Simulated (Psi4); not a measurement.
# r2SCAN/def2-TZVPPD (core potential) run of AgI (SMILES [Ag][I])

Aim: the vertical singlet–triplet gap of AgI at r2SCAN/def2-TZVPPD (core potential), from 2 runs. 

The results are computed with Psi4 1.11.

13 further runs of the same task are left out: 13 that didn't finish.

**1. The structure to begin with**

AgI has 2 atoms, charge 0, and is taken as a singlet. As SMILES, `[Ag][I]`. The bond length is the measured one.

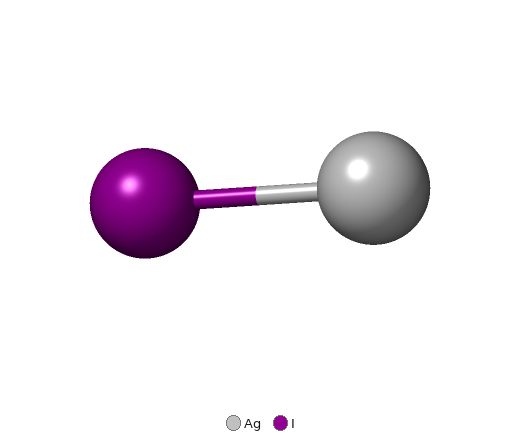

Viewed from a chosen angle; silver light grey, iodine purple.

**2. Energy and forces at r2SCAN/def2-TZVPPD (core potential)**

The input, job.json:

```json
{
 "schema_name": "qcschema_input",
 "schema_version": 1,
 "molecule": {
  "schema_name": "qcschema_molecule",
  "schema_version": 2,
  "symbols": ["Ag", "I"],
  "geometry": [0.0, 0.0, 0.0, 0.0, 0.0, 4.80863678],
  "molecular_charge": 0,
  "molecular_multiplicity": 1,
  "fix_symmetry": "c1"
 },
 "driver": "gradient",
 "model": {
  "method": "r2scan",
  "basis": "def2-TZVPPD"
 },
 "keywords": {
  "puream": true,
  "e_convergence": 1e-09,
  "d_convergence": 1e-08,
  "scf_type": "pk",
  "dft_radial_points": 99,
  "dft_spherical_points": 590,
  "scf_properties": ["LOWDIN_CHARGES", "QUADRUPOLE", "WIBERG_LOWDIN_INDICES"]
 }
}
```

Launch:

```bash
$ psi4 --qcschema job.json -n 1 --memory 1600MB
```

stdout (excerpt; [...] marks lines left out):

```text
[...]
    !!!  WARNING: ECP capability is in beta. Please check occupations closely.  !!!
[...]
  Running in c1 symmetry.
[...]
  Nuclear repulsion =   98.780594528497545
[...]
  Multiplicity = 1
[...]
  Nalpha       = 22
  Nbeta        = 22
[...]
    Number of basis functions: 115
[...]
   @RKS iter   1:  -443.96487970774263   -1.32055e+00   1.21400e-02 DIIS/ADIIS
[...]
   @RKS iter  13:  -444.90972565771165   -4.43379e-12   7.23499e-09 DIIS
[...]
    Orbital Energies [Eh]
    ---------------------
    Doubly Occupied:
       1A     -6.753481     2A     -4.772128     3A     -4.763907
       4A     -4.763907     5A     -3.714164     6A     -2.313757
       7A     -2.307953     8A     -2.307953     9A     -1.823694
      10A     -1.820934    11A     -1.820934    12A     -1.814221
      13A     -1.814221    14A     -0.626510    15A     -0.348890
      16A     -0.330968    17A     -0.330968    18A     -0.318571
      19A     -0.318571    20A     -0.255660    21A     -0.222145
      22A     -0.222145
[...]
  @RKS Final Energy:  -444.90972565771165
   => Energetics <=
    Nuclear Repulsion Energy =             98.7805945284975451
    One-Electron Energy =                -976.9114721133264538
    Two-Electron Energy =                 469.8006244633172059
    DFT Exchange-Correlation Energy =     -36.5794725361999227
    Empirical Dispersion Energy =           0.0000000000000000
    VV10 Nonlocal Energy =                  0.0000000000000000
    Total Energy =                       -444.9097256577116468
[...]
 Multipole Moments:
 ------------------------------------------------------------------------------------
     Multipole            Electronic (a.u.)      Nuclear  (a.u.)        Total (a.u.)
 ------------------------------------------------------------------------------------
 L = 1.  Multiply by 2.5417464519 to convert [e a0] to [Debye]
 Dipole X            :          0.0000000            0.0000000            0.0000000
 Dipole Y            :          0.0000000            0.0000000            0.0000000
 Dipole Z            :         -7.2113206            5.3769450           -1.8343756
 Magnitude           :                                                    1.8343756
 L = 2.  Multiply by 1.3450342976 to convert [e a0^2] to [Debye ang]
 Quadrupole XX       :        -35.0215023            0.0000000          -35.0215023
 Quadrupole XY       :         -0.0000000            0.0000000           -0.0000000
[...]
  -Total Gradient:
     Atom            X                  Y                   Z
    ------   -----------------  -----------------  -----------------
       1       -0.000000000061    -0.000000000062     0.000627731452
       2        0.000000000059     0.000000000054    -0.000253555023
[...]
```

The result, in JSON:

```text
{
 "driver": "gradient",
 "model": {
  "method": "r2scan",
  "basis": "def2-TZVPPD"
 },
 "success": true,
 "return_result": [-6.142878408345006e-11, -6.227488070289283e-11, 0.0006277314515991672, 5.925323829536202e-11, 5.361793021523767e-11, -0.0002535550234150086],
 "properties": {
  "calcinfo_nbasis": 115,
  "calcinfo_nmo": 115,
  "calcinfo_nalpha": 22,
  "calcinfo_nbeta": 22,
  "calcinfo_natom": 2,
  "nuclear_repulsion_energy": 98.78059452849755,
  "return_energy": -444.90972565771165,
  "return_gradient": [-6.142878408345006e-11, -6.227488070289283e-11, 0.0006277314515991672, 5.925323829536202e-11, 5.361793021523767e-11, -0.0002535550234150086],
  "scf_one_electron_energy": -976.9114721133265,
  "scf_two_electron_energy": 469.8006244633172,
  "scf_xc_energy": -36.57947253619992,
  "scf_dipole_moment": [2.8726153290206618e-08, 4.002256643834117e-08, -1.8343755848662138],
  "scf_total_energy": -444.90972565771165,
  "scf_total_gradient": [-6.142878408345006e-11, -6.227488070289283e-11, 0.0006277314515991672, 5.925323829536202e-11, 5.361793021523767e-11, -0.0002535550234150086],
  "scf_iterations": 13
 }
}
```

It took 24 s on 1 thread of AMD EPYC 9R45 (Zen 5), shared host; peak memory 0.69 GiB.

**3. The triplet, same level**

The input, input.in:

```
memory 1600 mb

molecule geom {
  0 3
  Ag     0.000000     0.000000     0.000000
  I      0.000000     0.000000     2.544621
  units angstrom
  symmetry c1
}

set globals {
  reference uks
  puream true
  e_convergence 1e-09
  d_convergence 1e-08
  scf_type pk
  dft_radial_points 99
  dft_spherical_points 590
  maxiter 100
}

result, w = gradient('r2scan/def2-TZVPPD', return_wfn=True)
```

Launch:

```bash
$ psi4 input.in input.out -n 1
```

input.out (excerpt; [...] marks lines left out):

```text
[...]
    !!!  WARNING: ECP capability is in beta. Please check occupations closely.  !!!
[...]
  Running in c1 symmetry.
[...]
  Nuclear repulsion =   98.780594465050001
[...]
  Multiplicity = 3
[...]
  Nalpha       = 23
  Nbeta        = 21
[...]
    Number of basis functions: 115
[...]
   @UKS iter   1:  -443.52153085807555   -9.60468e-01   1.38412e-02 ADIIS/DIIS
[...]
   @UKS iter  20:  -444.81835542277992   -4.43379e-12   9.58012e-09 DIIS
[...]
   @S^2 Observed:                2.007867073E+00
[...]
  @UKS Final Energy:  -444.81835542277992
   => Energetics <=
    Nuclear Repulsion Energy =             98.7805944650500010
    One-Electron Energy =                -975.1329559753526155
    Two-Electron Energy =                 468.0384213295714062
    DFT Exchange-Correlation Energy =     -36.5044152420486299
    Empirical Dispersion Energy =           0.0000000000000000
    VV10 Nonlocal Energy =                  0.0000000000000000
    Total Energy =                       -444.8183554227799164
[...]
 Multipole Moments:
 ------------------------------------------------------------------------------------
     Multipole            Electronic (a.u.)      Nuclear  (a.u.)        Total (a.u.)
 ------------------------------------------------------------------------------------
 L = 1.  Multiply by 2.5417464519 to convert [e a0] to [Debye]
 Dipole X            :         -0.0000000            0.0000000           -0.0000000
 Dipole Y            :         -0.0000000            0.0000000           -0.0000000
 Dipole Z            :         -4.5822932            5.3769451            0.7946519
 Magnitude           :                                                    0.7946519
[...]
  -Total Gradient:
     Atom            X                  Y                   Z
    ------   -----------------  -----------------  -----------------
       1        0.000000000254    -0.000000000099     0.021330221521
       2       -0.000000000271     0.000000000105    -0.021330699580
[...]
```

Wall time 40 s (1 thread of AMD EPYC 9R45 (Zen 5), shared host); peak memory 0.69 GiB.

**4. What came out**

Level: r2SCAN/def2-TZVPPD (core potential).

| quantity | value |
| --- | --- |
| singlet: total energy | -444.90973 Eh |
| singlet: dipole moment | 4.66 D |
| singlet: HOMO energy | -6.04 eV |
| singlet: LUMO energy | -3.66 eV |
| singlet: HOMO–LUMO gap | 2.39 eV |
| singlet: largest force on an atom | 0.032 eV/Å |
| triplet: total energy | -444.81836 Eh |
| triplet: dipole moment | 2.02 D |
| triplet: HOMO energy (highest over α and β) | -4.17 eV |
| triplet: ⟨S²⟩ | 2.008 |
| triplet: largest force on an atom | 1.097 eV/Å |
| vertical energy of the triplet above the singlet | 2.486 eV |

In words: At this shape the triplet lies 2.49 eV (57 kcal/mol) above the singlet.
